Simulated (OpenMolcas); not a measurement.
**CH4ClGe (SMILES [CH3][GeH][Cl]): methods side by side**

The species is CH4ClGe (7 atoms), meant as a doublet with charge 0. SMILES: `[CH3][GeH][Cl]`. Geometry: relaxed at PBE0-D4/def2-TZVP.

Quantity: the dipole moment, in D. The values are calculated.

| level | kind | program | value (D) | CPU time |
| --- | --- | --- | --- | --- |
| USVWN5/def2-SVP | LDA | OpenMolcas | 2.13 | 23 s |
| U-revPBE/def2-SVP | GGA | OpenMolcas | 2.18 | 33 s |
| UBLYP/def2-SVP | GGA | OpenMolcas | 2.06 | 34 s |
| U-r2SCAN/def2-SVP | meta-GGA | OpenMolcas | 2.34 | 49 s |
| UM06-L/def2-SVP | meta-GGA | OpenMolcas | 2.40 | 45 s |
| UBHLYP/def2-SVP | global hybrid | OpenMolcas | 2.39 | 38 s |
| UM06-2X/def2-SVP | hybrid meta-GGA | OpenMolcas | 2.39 | 49 s |
| UPBE0/def2-SVP | global hybrid | OpenMolcas | 2.33 | 36 s |

All-electron rows without a relativistic Hamiltonian named are non-relativistic. The values span 2.06 to 2.40 D. Magnitudes only. CPU times are rough (shared hosts).

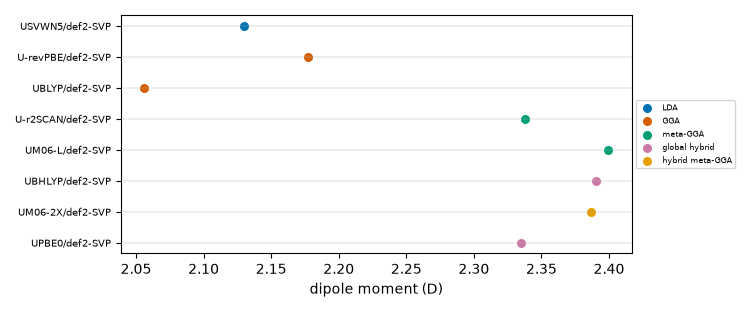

The values of the table, level by level.

Hardware for the timed runs behind this: one thread of Arm Neoverse V2. The machines were shared with other jobs.
